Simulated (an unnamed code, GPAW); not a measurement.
# A Ga chain with one P atom in line: relaxation, then transmission at several levels

Aim: the conductance of a Ga chain with one P atom in line after relaxation, and whether geometry, basis or functional moves it most.

Main program and level: GPAW 26.7.0 and the unnamed code; unnamed-code plane waves; relaxation of the junction with the lead ends held; PAW set soft_1, in the first sound run; inputs show where later runs differ.

### Step 1. Set-up

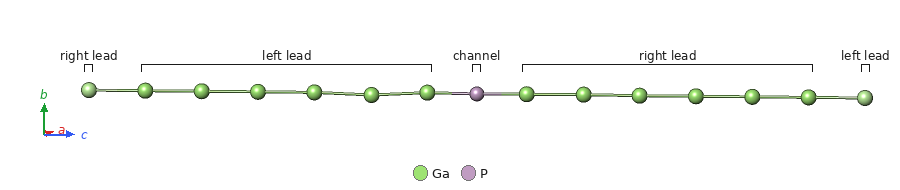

The starting structure, seen from the side, with the c axis across the page (gallium green, phosphorus pink). Some periodic images of atoms are drawn too.

The cell holds 13 atoms: 12 Ga and 1 P. Cell: a = 9.000 Å, b = 9.000 Å, c = 32.572 Å, α = 90.0°, β = 90.0°, γ = 90.0°. Regions: left lead, 6 atoms (6 Ga); channel, 1 atom (1 P); right lead, 6 atoms (6 Ga). Vacuum lies along a and b. The structure is stacked along c, and the current runs across the ab planes.

### Step 2. Relaxation

Transmission follows bond lengths closely, so the atoms between the held lead ends are relaxed first, from a slightly shaken start that lets symmetry break.

input.yaml reads:

```yaml
crystal:
  lattice:
    - [9.0, 0.0, 0.0]
    - [0.0, 9.0, 0.0]
    - [0.0, 0.0, 32.5716]
  atoms:
    - { symbol: Ga, position: [0.5, 0.5, 0.0391445308] }
    - { symbol: Ga, position: [0.5, 0.5, 0.1174335925] }
    - { symbol: Ga, position: [0.5, 0.5, 0.1957226541] }
    - { symbol: Ga, position: [0.5, 0.5, 0.2740117157] }
    - { symbol: Ga, position: [0.5060891885, 0.4897388936, 0.3531832001] }
    - { symbol: Ga, position: [0.5002321241, 0.5043941667, 0.430945022] }
    - { symbol: P, position: [0.5060908621, 0.5001058125, 0.499524528] }
    - { symbol: Ga, position: [0.5019349497, 0.5014403562, 0.5690814949] }
    - { symbol: Ga, position: [0.4991756539, 0.5023981356, 0.6483479313] }
    - { symbol: Ga, position: [0.5, 0.5, 0.7259882843] }
    - { symbol: Ga, position: [0.5, 0.5, 0.8042773459] }
    - { symbol: Ga, position: [0.5, 0.5, 0.8825664075] }
    - { symbol: Ga, position: [0.5, 0.5, 0.9608554692] }
kpoints:
  mp_grid: { grid: [1, 1, 3] }
hamiltonian:
  xc: pbe
  pseudopotentials: { kind: paw, paw: { folder: soft_1 } }
scf:
  occupations: { method: fermi_dirac, width: 0.1 }
relax:
  f_tol: 0.03
  max_steps: 80
  constraints: [{ sites: [0, 1, 2, 3, 9, 10, 11, 12] }]
```

Run with:

```console
dft run input.yaml --threads 4 --pin off --max-ram 8192MiB --backend cpu --events-out ev --progress --plain --runs-dir out
```

Numbers of over 12 decimals in the logs are rounded to 6 here.

The log of the run:

```text
Engine: dft, x86_64-unknown-linux-gnu
Pseudopotentials: kind: paw
Pseudopotential: Ga, paw, valence charge 13, recommended cutoff 420 eV (normal), soft_1/Ga.paw
Pseudopotential: P, paw, valence charge 5, recommended cutoff 420 eV (normal), soft_1/P.paw
Functional definition: PBE
  parameter kappa = 0.804
  parameter beta = 0.066725
  exchange = pbe_x(kappa = kappa, mu = beta*pi^2/3)
  correlation = pbe_c(beta = beta)
Crystal: 13 atoms, lattice volume = 2638.300 Å³
Basis set: ecut = 420 eV, 51505 PW (Γ), exchange–correlation on 128×128×450 points (8 copies of the dense FFT grid, shifted against one another)
Bands: 97, of which v1, the nominal top of the filled ones, is band 81 counted from 1 (80 counted from 0)
Symmetry: 1 space group operations
Space group: P1 (ITA 1), of the structure as read, at distance tolerance 1.4e-4 Å
k-points: 2 of 3 (time reversal used)
Non-local potential: Ga, projectors of the file, l = 0: 2, l = 1: 2, l = 2: 3, l = 3: 1
Non-local potential: P, projectors of the file, l = 0: 2, l = 1: 2, l = 2: 1
PAW form: soft (Blöchl's): semilocal exchange-correlation on the pseudo side does not see the compensation charge
PAW one-centre angular grid: Ga, 590 points (default); XC on 64 Gauss nodes
PAW one-centre angular grid: P, 110 points (default); XC on 64 Gauss nodes
Initial density: superposition of atomic densities (neutral atoms: chi_scale 0, normalization atom)
Initial wavefunctions: pseudopotential atomic-orbital guess
Functional: x = pbe(κ = 0.804, μ = 0.219515), c = pbe(β = 0.066725)
SCF iter   1: F=—  HF=-46138.215252 eV  |F-HF|=—  |Δ(HF+E_count)|=         —  Δρ=1.03e-2  dr2=9.17e0  ethr=3.10e-3  ⟨swp⟩=6.5  Hψ=671  notcnv=0
preconditioner: auto → LDOS  [metal: Δε(μ)=0.159 eV  Ē_g=13.521 eV  σ=0.100 eV  W_gap=0.37  n_scr=244 (ndim 8)  ℏωp=9.2 eV  f_vac=0.716  D(μ)=21.82/eV (n_scr^D=84)  β→1.0]
SCF iter   2: F=—  HF=-46137.823302 eV  |F-HF|=—  |Δ(HF+E_count)|=   3.92e-1  Δρ=1.23e-2  dr2=2.26e1  ethr=3.10e-3  ⟨swp⟩=5.0  Hψ=483  notcnv=0  recentre
SCF iter   3: F=—  HF=-46136.381630 eV  |F-HF|=—  |Δ(HF+E_count)|=    1.44e0  Δρ=3.96e-3  dr2=1.97e0  ethr=3.10e-3  ⟨swp⟩=5.5  Hψ=322  notcnv=0  defer=1
SCF iter   4: F=—  HF=-46136.004158 eV  |F-HF|=—  |Δ(HF+E_count)|=   3.77e-1  Δρ=8.18e-4  dr2=4.85e-2  ethr=1.22e-3  ⟨swp⟩=3.0  Hψ=292  notcnv=0
SCF iter   5: F=—  HF=-46136.017379 eV  |F-HF|=—  |Δ(HF+E_count)|=   1.32e-2  Δρ=1.01e-3  dr2=3.24e-2  ethr=3.01e-5  ⟨swp⟩=2.0  Hψ=358  notcnv=0
SCF iter   6: F=—  HF=-46136.001592 eV  |F-HF|=—  |Δ(HF+E_count)|=   1.58e-2  Δρ=3.20e-4  dr2=9.84e-3  ethr=2.01e-5  ⟨swp⟩=2.0  Hψ=356  notcnv=0
SCF iter   7: F=—  HF=-46136.000381 eV  |F-HF|=—  |Δ(HF+E_count)|=   1.21e-3  Δρ=1.30e-4  dr2=3.05e-3  ethr=6.11e-6  ⟨swp⟩=3.0  Hψ=457  notcnv=0
SCF iter   8: F=—  HF=-46136.000212 eV  |F-HF|=—  |Δ(HF+E_count)|=   1.69e-4  Δρ=7.22e-5  dr2=4.86e-4  ethr=1.89e-6  ⟨swp⟩=2.0  Hψ=213  notcnv=0
SCF iter   9: F=—  HF=-46136.000155 eV  |F-HF|=—  |Δ(HF+E_count)|=   5.78e-5  Δρ=3.33e-5  dr2=1.20e-4  ethr=3.02e-7  ⟨swp⟩=2.0  Hψ=236  notcnv=0
SCF iter  10: F=—  HF=-46136.000150 eV  |F-HF|=—  |Δ(HF+E_count)|=   4.49e-6  Δρ=2.34e-5  dr2=2.95e-5  ethr=7.44e-8  ⟨swp⟩=2.0  Hψ=360  notcnv=0
SCF iter  11: F=-46136.000138 eV  HF=-46136.000144 eV  |F-HF|=5.57e-6  |Δ(HF+E_count)|=   6.58e-6  Δρ=9.74e-6  dr2=7.56e-6  ethr=1.40e-8  ⟨swp⟩=5.0  Hψ=717  notcnv=0
SCF 1 converged in 11 iterations: F = -46136.000138 eV  dr2 = 7.56e-6
  greatest PAW one-centre occupation: 0.995 electrons in one spin orbital (limit 2), on the Ga atom at site 7 (counted from 0), in its partial waves of l = 2
relax step   1: F+E_penalty+E_count = -46136.00013803 eV  Δ(F+E_penalty+E_count) = +0.000e0 eV  max|allowed force component| = 6.617e-1 eV/Å  Δτ_max = 0.0000 Å  (11 SCF iters, dr2 threshold 2.25e-5 eV, accepted)
Initial density: handed on by an earlier stage of this run
Initial wavefunctions: those handed on with the density
iter 1 solved again at ethr=4.76e-5 eV; its pass at ethr=3.10e-3 eV (dr2=7.66e-2 eV) is discarded
SCF iter   1: F=—  HF=-46136.088175 eV  |F-HF|=—  |Δ(HF+E_count)|=         —  Δρ=8.82e-4  dr2=7.28e-2  ethr=4.76e-5  ⟨swp⟩=2.0  Hψ=580  notcnv=0
preconditioner: auto → LDOS  [metal: Δε(μ)=0.079 eV  Ē_g=13.502 eV  σ=0.100 eV  W_gap=0.19  n_scr=244 (ndim 8)  ℏωp=9.2 eV  f_vac=0.740  D(μ)=22.47/eV (n_scr^D=84)  β→1.0]
SCF iter   2: F=—  HF=-46136.083430 eV  |F-HF|=—  |Δ(HF+E_count)|=   4.75e-3  Δρ=4.85e-4  dr2=9.78e-3  ethr=4.52e-5  ⟨swp⟩=2.0  Hψ=370  notcnv=0
SCF iter   3: F=—  HF=-46136.081717 eV  |F-HF|=—  |Δ(HF+E_count)|=   1.71e-3  Δρ=1.22e-4  dr2=1.09e-3  ethr=6.08e-6  ⟨swp⟩=2.0  Hψ=360  notcnv=0
SCF iter   4: F=—  HF=-46136.081585 eV  |F-HF|=—  |Δ(HF+E_count)|=   1.32e-4  Δρ=5.71e-5  dr2=3.14e-4  ethr=6.74e-7  ⟨swp⟩=2.0  Hψ=354  notcnv=0
SCF iter   5: F=—  HF=-46136.081562 eV  |F-HF|=—  |Δ(HF+E_count)|=   2.37e-5  Δρ=3.29e-5  dr2=8.67e-5  ethr=1.95e-7  ⟨swp⟩=2.0  Hψ=326  notcnv=0
SCF iter   6: F=-46136.081538 eV  HF=-46136.081553 eV  |F-HF|=1.49e-5  |Δ(HF+E_count)|=   8.42e-6  Δρ=1.39e-5  dr2=2.30e-5  ethr=1.70e-8  ⟨swp⟩=5.0  Hψ=698  notcnv=0
SCF 2 converged in 6 iterations: F = -46136.081538 eV  dr2 = 2.30e-5
  greatest PAW one-centre occupation: 0.995 electrons in one spin orbital (limit 2), on the Ga atom at site 8 (counted from 0), in its partial waves of l = 2
relax step   2: F+E_penalty+E_count = -46136.08153838 eV  Δ(F+E_penalty+E_count) = -8.140e-2 eV  max|allowed force component| = 3.176e-1 eV/Å  Δτ_max = 0.1682 Å  (6 SCF iters, dr2 threshold 2.74e-5 eV, accepted)
SCF iter   1: F=—  HF=-46136.191658 eV  |F-HF|=—  |Δ(HF+E_count)|=         —  Δρ=8.74e-4  dr2=1.08e-1  ethr=6.30e-4  ⟨swp⟩=4.5  Hψ=372  notcnv=0
preconditioner: auto → LDOS  [metal: Δε(μ)=0.097 eV  Ē_g=13.498 eV  σ=0.100 eV  W_gap=0.23  n_scr=244 (ndim 8)  ℏωp=9.2 eV  f_vac=0.739  D(μ)=21.15/eV (n_scr^D=84)  β→1.0]
SCF iter   2: F=—  HF=-46136.189157 eV  |F-HF|=—  |Δ(HF+E_count)|=   2.50e-3  Δρ=4.28e-4  dr2=2.50e-2  ethr=6.69e-5  ⟨swp⟩=2.0  Hψ=400  notcnv=0
SCF iter   3: F=—  HF=-46136.187611 eV  |F-HF|=—  |Δ(HF+E_count)|=   1.55e-3  Δρ=1.08e-4  dr2=2.06e-3  ethr=1.55e-5  ⟨swp⟩=2.0  Hψ=346  notcnv=0
SCF iter   4: F=—  HF=-46136.187530 eV  |F-HF|=—  |Δ(HF+E_count)|=   8.10e-5  Δρ=8.36e-5  dr2=4.17e-4  ethr=1.28e-6  ⟨swp⟩=2.0  Hψ=346  notcnv=0
SCF iter   5: F=—  HF=-46136.187482 eV  |F-HF|=—  |Δ(HF+E_count)|=   4.85e-5  Δρ=3.86e-5  dr2=1.08e-4  ethr=2.59e-7  ⟨swp⟩=2.0  Hψ=357  notcnv=0
SCF iter   6: F=—  HF=-46136.187467 eV  |F-HF|=—  |Δ(HF+E_count)|=   1.50e-5  Δρ=1.76e-5  dr2=5.60e-5  ethr=6.68e-8  ⟨swp⟩=2.0  Hψ=298  notcnv=0
SCF iter   7: F=—  HF=-46136.187467 eV  |F-HF|=—  |Δ(HF+E_count)|=   1.54e-7  Δρ=6.05e-6  dr2=6.95e-6  ethr=3.48e-8  ⟨swp⟩=2.0  Hψ=207  notcnv=0
SCF iter   8: F=-46136.187466 eV  HF=-46136.187467 eV  |F-HF|=1.17e-6  |Δ(HF+E_count)|=   7.89e-8  Δρ=3.59e-6  dr2=1.66e-6  ethr=3.92e-9  ⟨swp⟩=5.0  Hψ=580  notcnv=0
SCF 3 converged in 8 iterations: F = -46136.187466 eV  dr2 = 1.66e-6
relax step   3: F+E_penalty+E_count = -46136.18746557 eV  Δ(F+E_penalty+E_count) = -1.059e-1 eV  max|allowed force component| = 4.095e-1 eV/Å  Δτ_max = 0.1966 Å  (8 SCF iters, dr2 threshold 6.31e-6 eV, accepted)
[... from here on, the SCF cycles and remarks between the steps are left out ...]
relax step   4: F+E_penalty+E_count = -46136.30265422 eV  Δ(F+E_penalty+E_count) = -1.152e-1 eV  max|allowed force component| = 3.588e-1 eV/Å  Δτ_max = 0.1950 Å  (6 SCF iters, dr2 threshold 3.86e-5 eV, accepted)
relax step   5: F+E_penalty+E_count = -46136.41072224 eV  Δ(F+E_penalty+E_count) = -1.081e-1 eV  max|allowed force component| = 1.902e-1 eV/Å  Δτ_max = 0.1976 Å  (6 SCF iters, dr2 threshold 9.89e-5 eV, accepted)
relax step   6: F+E_penalty+E_count = -46136.49795150 eV  Δ(F+E_penalty+E_count) = -8.723e-2 eV  max|allowed force component| = 1.770e-1 eV/Å  Δτ_max = 0.1952 Å  (8 SCF iters, dr2 threshold 1.02e-5 eV, accepted)
relax step   7: F+E_penalty+E_count = -46136.55509027 eV  Δ(F+E_penalty+E_count) = -5.714e-2 eV  max|allowed force component| = 2.074e-1 eV/Å  Δτ_max = 0.1953 Å  (8 SCF iters, dr2 threshold 8.80e-6 eV, accepted)
relax step   8: F+E_penalty+E_count = -46136.61371279 eV  Δ(F+E_penalty+E_count) = -5.862e-2 eV  max|allowed force component| = 1.197e-1 eV/Å  Δτ_max = 0.2000 Å  (6 SCF iters, dr2 threshold 3.73e-5 eV, accepted)
relax step   9: F+E_penalty+E_count = -46136.66183950 eV  Δ(F+E_penalty+E_count) = -4.813e-2 eV  max|allowed force component| = 2.803e-1 eV/Å  Δτ_max = 0.1951 Å  (8 SCF iters, dr2 threshold 4.77e-6 eV, accepted)
relax step  10: F+E_penalty+E_count = -46136.70032109 eV  Δ(F+E_penalty+E_count) = -3.848e-2 eV  max|allowed force component| = 4.829e-2 eV/Å  Δτ_max = 0.2000 Å  (6 SCF iters, dr2 threshold 2.62e-5 eV, accepted)
relax step  11: F+E_penalty+E_count = -46136.71236998 eV  Δ(F+E_penalty+E_count) = -1.205e-2 eV  max|allowed force component| = 4.265e-2 eV/Å  Δτ_max = 0.2000 Å  (10 SCF iters, accepted)
relax step  12: F+E_penalty+E_count = -46136.71558024 eV  Δ(F+E_penalty+E_count) = -3.210e-3 eV  max|allowed force component| = 2.481e-2 eV/Å  Δτ_max = 0.1425 Å  (10 SCF iters, accepted)
relax step  13: F+E_penalty+E_count = -46136.71817599 eV  Δ(F+E_penalty+E_count) = -2.596e-3 eV  max|allowed force component| = 1.969e-2 eV/Å  Δτ_max = 0.1359 Å  (9 SCF iters, accepted)
relax step  14: F+E_penalty+E_count = -46136.71889835 eV  Δ(F+E_penalty+E_count) = -7.224e-4 eV  max|allowed force component| = 7.962e-3 eV/Å  Δτ_max = 0.0635 Å  (9 SCF iters, accepted)
SCF iter   1: F=—  HF=-46136.723135 eV  |F-HF|=—  |Δ(HF+E_count)|=         —  Δρ=7.69e-4  dr2=3.82e-2  ethr=3.58e-4  ⟨swp⟩=4.0  Hψ=396  notcnv=0
preconditioner: auto → LDOS  [metal: Δε(μ)=0.098 eV  Ē_g=13.431 eV  σ=0.100 eV  W_gap=0.23  n_scr=244 (ndim 8)  ℏωp=9.2 eV  f_vac=0.734  D(μ)=21.25/eV (n_scr^D=84)  β→1.0]
SCF iter   2: F=—  HF=-46136.722979 eV  |F-HF|=—  |Δ(HF+E_count)|=   1.57e-4  Δρ=4.41e-4  dr2=1.59e-2  ethr=2.37e-5  ⟨swp⟩=2.0  Hψ=383  notcnv=0
SCF iter   3: F=—  HF=-46136.719900 eV  |F-HF|=—  |Δ(HF+E_count)|=   3.08e-3  Δρ=1.26e-4  dr2=2.33e-3  ethr=9.87e-6  ⟨swp⟩=3.0  Hψ=272  notcnv=0
SCF iter   4: F=—  HF=-46136.719683 eV  |F-HF|=—  |Δ(HF+E_count)|=   2.16e-4  Δρ=3.97e-5  dr2=1.64e-4  ethr=1.45e-6  ⟨swp⟩=2.0  Hψ=228  notcnv=0
SCF iter   5: F=—  HF=-46136.719693 eV  |F-HF|=—  |Δ(HF+E_count)|=   9.39e-6  Δρ=1.93e-5  dr2=3.80e-5  ethr=1.02e-7  ⟨swp⟩=2.0  Hψ=364  notcnv=0
SCF iter   6: F=—  HF=-46136.719602 eV  |F-HF|=—  |Δ(HF+E_count)|=   9.06e-5  Δρ=9.64e-6  dr2=7.86e-6  ethr=2.36e-8  ⟨swp⟩=2.0  Hψ=348  notcnv=0
SCF iter   7: F=—  HF=-46136.719602 eV  |F-HF|=—  |Δ(HF+E_count)|=   5.99e-8  Δρ=4.17e-6  dr2=1.72e-6  ethr=4.88e-9  ⟨swp⟩=2.0  Hψ=364  notcnv=0
SCF iter   8: F=—  HF=-46136.719602 eV  |F-HF|=—  |Δ(HF+E_count)|=   1.82e-9  Δρ=1.83e-6  dr2=2.37e-7  ethr=1.07e-9  ⟨swp⟩=2.0  Hψ=290  notcnv=0
SCF iter   9: F=-46136.719602 eV  HF=-46136.719602 eV  |F-HF|=2.51e-8  |Δ(HF+E_count)|=   3.91e-8  Δρ=9.41e-7  dr2=6.92e-8  ethr=6.21e-11  ⟨swp⟩=5.0  Hψ=631  notcnv=0
SCF 15 converged in 9 iterations: F = -46136.719602 eV  dr2 = 6.92e-8
relax step  15: F+E_penalty+E_count = -46136.71960213 eV  Δ(F+E_penalty+E_count) = -7.038e-4 eV  max|allowed force component| = 1.315e-2 eV/Å  Δτ_max = 0.1089 Å  (9 SCF iters, accepted)
SCF converged after 9 iterations
Free energy (F): -46136.719602 eV
Harris-Foulkes:  -46136.719602 eV  (|F-HF|=2.51e-8)
Internal energy: -46136.055832 eV  (E = F + TS)
E sigma→0 (E₀):  -46136.387717 eV
Entropy (-TS):   -0.663770 eV (-51.059 meV/atom)
Fermi energy:    -2.537471 eV
--- Per-component energies (eV) ---
  E_band       = -2385.496901
  E_kinetic    = 1373.635392
  E_local      = -40640.650770  (includes V_loc(G=0)·N_el)
  E_nonlocal   = -1161.112475
  E_hartree    = 21714.293563
  E_xc         = -818.110139
  E_vxc        = -706.530830  (∫ρ·V_xc dr)
  E_paw        = -24339.281892  (= ΣΔE_a)
  E_vpaw       = -4679.425975  (= ΣTr[D̂ρ^β])
  E_aug_tail   = -0.002351  (compensation charges beyond the density's cutoff)
  E_ewald      = -2264.827161
  E_smearing   = -0.663770  (= −TS)
  E_closure    = -0.000000  (closes the sum)
  Σ components = -46136.719602   (vs F -46136.719602, Δ=0.00e0)
--- Forces (eV/Å), atoms counted from 1 ---
  atom   1  Ga    -0.02539936     0.02730907     0.02929255
  atom   2  Ga     0.01875545    -0.01167154     0.07194270
  atom   3  Ga     0.03634579    -0.03483531    -0.23219605
  atom   4  Ga    -0.04871233     0.04262370     0.24356047
  atom   5  Ga     0.00312665     0.00065847     0.00168171
  atom   6  Ga    -0.00692408     0.00288676     0.00598445
  atom   7  P      0.00604236     0.00098451    -0.01315285
  atom   8  Ga    -0.00723859     0.00363289     0.00086037
  atom   9  Ga     0.00420683     0.00631088     0.00458462
  atom  10  Ga     0.02753117    -0.06753405    -0.29796735
  atom  11  Ga    -0.01263994     0.02920321     0.28074602
  atom  12  Ga    -0.01690606     0.04289588    -0.06335528
  atom  13  Ga     0.02188567    -0.04247211    -0.03196074
  max |Σ_I F_I| component: 7.36e-5 eV/Å
--- Relaxed structure (15 steps of the walk, 15 accepted, 0 SCFs on fresh bases) ---
  F+E_penalty+E_count = -46136.71960213 eV   max|allowed force component| = 1.315e-2 eV/Å
  atoms:
    - { symbol: Ga, position: [0.5, 0.5, 0.0391445308] }
    - { symbol: Ga, position: [0.5, 0.5, 0.117434] }
    - { symbol: Ga, position: [0.5, 0.5, 0.1957226541] }
    - { symbol: Ga, position: [0.5, 0.5, 0.2740117157] }
    - { symbol: Ga, position: [0.588124, 0.428212, 0.355339] }
    - { symbol: Ga, position: [0.517820, 0.488722, 0.440786] }
    - { symbol: P, position: [0.609174, 0.423474, 0.503164] }
    - { symbol: Ga, position: [0.516771, 0.491643, 0.564398] }
    - { symbol: Ga, position: [0.455140, 0.609674, 0.644997] }
    - { symbol: Ga, position: [0.5, 0.5, 0.7259882843] }
    - { symbol: Ga, position: [0.5, 0.5, 0.804277] }
    - { symbol: Ga, position: [0.5, 0.5, 0.8825664075] }
    - { symbol: Ga, position: [0.5, 0.5, 0.960855] }
```

The job ended after 2.2 min (4 threads of Intel Xeon Platinum 8488C (Sapphire Rapids), shared host; peak memory 2.6 GiB).

Relaxation path:

| step | energy less that of the first step (eV) | largest force component (eV/Å) |
| --- | --- | --- |
| 1 | 0.0000 | 0.6617 |
| 2 | -0.0814 | 0.3176 |
| 3 | -0.1873 | 0.4095 |
| 4 | -0.3025 | 0.3588 |
| 5 | -0.4106 | 0.1902 |
| 6 | -0.4978 | 0.1770 |
| 7 | -0.5550 | 0.2074 |
| 8 | -0.6136 | 0.1197 |
| 9 | -0.6617 | 0.2803 |
| 10 | -0.7002 | 0.0483 |
| 11 | -0.7122 | 0.0427 |
| 12 | -0.7154 | 0.0248 |
| 13 | -0.7180 | 0.0197 |
| 14 | -0.7188 | 0.0080 |
| 15 | -0.7195 | 0.0132 |

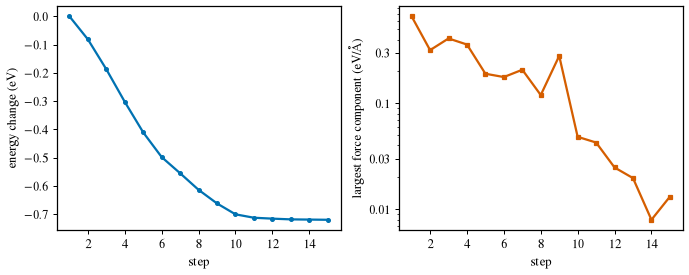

Energy and largest force along the relaxation.

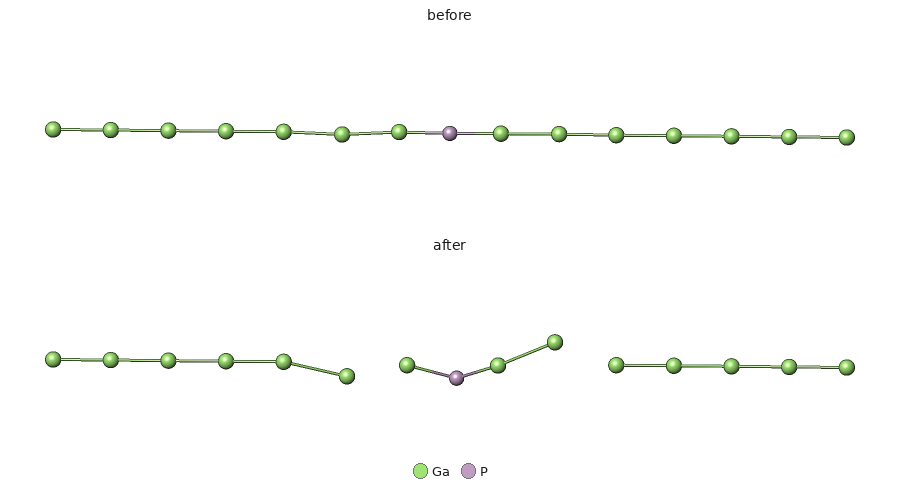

The structure before and after the relaxation, drawn at the same scale.

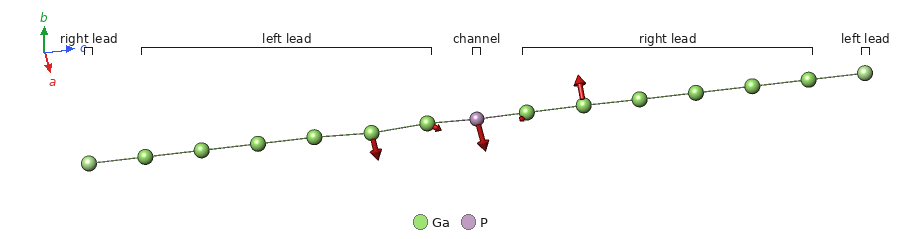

Displacements in the relaxation, exaggerated; the longest in the cell stands for 1.16 Å. Some periodic images of atoms are drawn too.

The atoms that moved most (Å):

| atom | dx | dy | dz | length |
| --- | --- | --- | --- | --- |
| P7 | 0.928 | -0.690 | 0.119 | 1.162 |
| Ga9 | -0.396 | 0.965 | -0.109 | 1.049 |
| Ga5 | 0.738 | -0.554 | 0.070 | 0.926 |
| Ga6 | 0.158 | -0.141 | 0.321 | 0.384 |
| Ga8 | 0.134 | -0.088 | -0.153 | 0.221 |

This step gave:

```yaml
free_energy: -46136.7196 eV
smearing_term_ts: 0.6638 eV
symmetry_operations: 1
```

The relaxation lowered the energy of the cell by 0.719 eV.

(Part 1 of 4 ends here.)

[Logs are printed without paths, hosts, clocks, repeated set-up lines and the standing remarks that a program may print on its own settings, such as how far it seeks lower states.]

[Hosts, paths, dates, database ids (printed as entryN), source tags and the programs' standing remarks are cut or masked in the printed files.]
